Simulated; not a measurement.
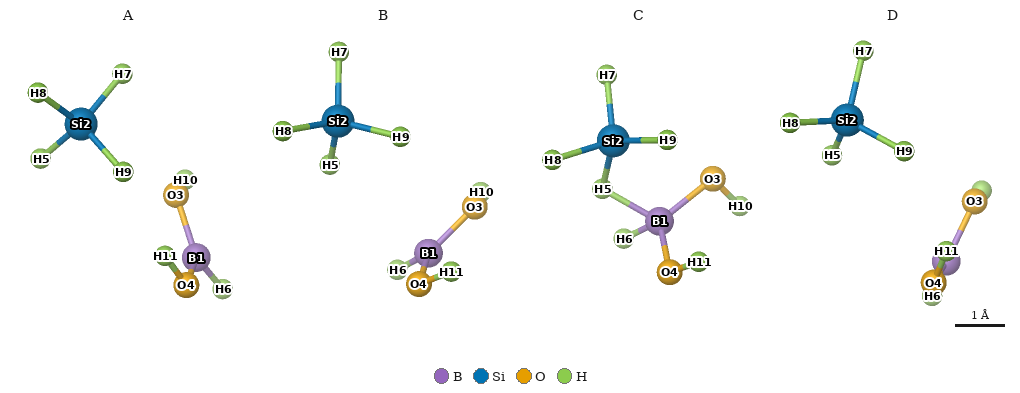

4 geometries from one relaxation of BSiH$_{7}$O$_{2}$ (started from a transition state, displaced along its imaginary mode), in shuffled order. The picture is a ball-and-stick view, seen from a free direction.

Computed with RKS PBE0-D4/def2-TZVP. Settings: force threshold 0.005 eV/Å; at most 200 steps.

### Order the frames from highest to lowest energy.

C, B, D, A. They are steps 0, 7, 30, 59, at +41.9 kcal/mol, +1.56 kcal/mol, +0.71 kcal/mol relative to the last. The energy falls by 41.9 kcal/mol in 51 accepted moves (59 points after the start). The largest force component goes from 1.9 to 0.0021 eV/Å. The line search rejected the trial steps at points 12, 14, 27, 28, 31, 41, 43, 50 of the run, counted from 0. The largest move after the best rigid fit is that of H6, 2.49 Å. Largest moves by element: H 2.49 Å, B 1.26 Å, O 0.65 Å, Si 0.63 Å. Among the contacts that change: B1–H5 1.349 → 3.895 Å, B1–Si2 2.336 → 4.101 Å, Si2–H5 1.622 → 1.482 Å, B1–O3 1.460 → 1.366 Å. Bonds break, among them: B1–H5 (1.35 → 3.90 Å). Bond angles that change, for instance: H5–Si2–H9 129.5° → 109.7°, H5–Si2–H8 95.3° → 109.3°, O4–B1–H6 109.6° → 118.8°.

Cost: a run of the PBE0-D4/def2-TZVP calculation behind this (11 atoms in its input) needed 1.7 min of wall time on 4 threads of Arm Neoverse V2. Command: `dft run in.yaml --threads 4 --pin off --events-out ev --progress --plain --max-ram 9574MiB`. The host was shared, and the program was a development build.
